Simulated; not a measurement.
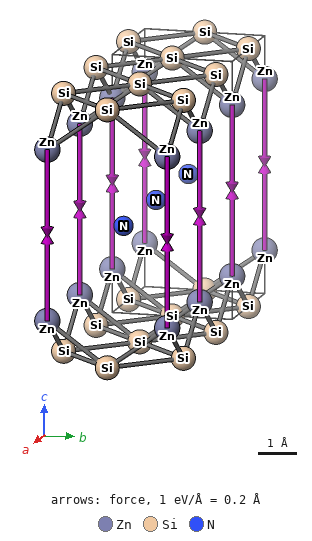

Starting geometry of solid Zn2Si2N (a generated structure, set up in P4/mmm) (coarse preliminary run) with the computed forces as purple arrows. A ball-and-stick model of the cell of the calculation, repeated 3 × 1 × 1 with one cell outlined, seen slightly off an axis.

Level of theory: DFT PBE, scalar-relativistic, plane waves, PAW. Settings: plane-wave cutoff 420 eV; k-point mesh 6 × 6 × 4; occupations gaussian; smearing width 0.1 eV; collinear spin; cell and atoms relaxed; force threshold 0.04 eV/Å; at most 70 steps.

Q: Is this structure relaxed? If not, where do the atoms go?

A: It isn't relaxed: the largest force vector, on Zn atoms, is 12.27 eV/Å. The atoms end up moving mostly along the starting forces (cosine between the two patterns 1.00). After 9 accepted moves (10 points after the start) the energy has fallen by 9.955 eV per cell of the calculation. The largest force component goes from 12 to 0.0049 eV/Å. The pressure goes from 53.07 to −0.05 GPa. At 1 point the geometry stayed and the basis and grid were re-selected for the new cell (energy shift of 5.9 meV per cell of the calculation at most each time). The largest moves relative to the cell, 1.06 Å, are those of Zn atoms. N and Si stay in place. The drawn cell changes as follows: a = b 3.350 → 3.293 Å (−1.7 %), c 7.127 → 6.736 Å (−5.5 %); the volume changes by −8.7 %. Among the contacts that change: Zn–Zn 4.734 → 2.351 Å, Zn–Zn 2.393 → 4.385 Å, N–Zn 3.349 → 2.608 Å, Si–Zn 2.059 → 2.742 Å. New near contacts form: Zn–Zn (4.73 → 2.35 Å). Bond angles that change, for instance: Si–Zn–Si 108.9° → 73.8°. The space group stays P4/mmm (No. 123). The program noted that the starting moments weren't kept. The run may lie on a higher electronic state than the lowest, so the end point isn't shown to be the ground-state structure.

Time and hardware: the PBE cell relaxation behind this (5 atoms in its input) took 69 s on one thread of Intel Xeon 6975P-C (Granite Rapids), with a peak memory of 0.47 GiB. Launch command: `dft run input.yaml --threads 1 --pin off --max-ram 2560MiB --backend cpu --events-out ev --progress --plain --runs-dir out`. The host was shared, and the program was a development build.
